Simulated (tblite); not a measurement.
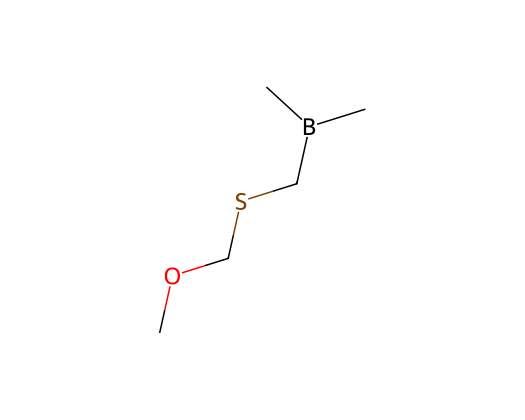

Simulated data, not a measurement (program: tblite).

Skeletal drawing of a molecule.

Q: Transcribe the drawing into SMILES.

A: COCSCB(C)C

Q: Give the formula, hydrogens included.

A: C5H13BOS.

Q: An optimisation with GFN2-xTB gave a structure of which point group?

A: C1. Other conformers may differ.

The GFN2-xTB harmonic vibrations run behind this (21 atoms in its input) took 1.4 s of wall time on one thread of Arm Neoverse N1, with a peak memory of 0.18 GiB. The host was shared with other jobs, which can slow a run.
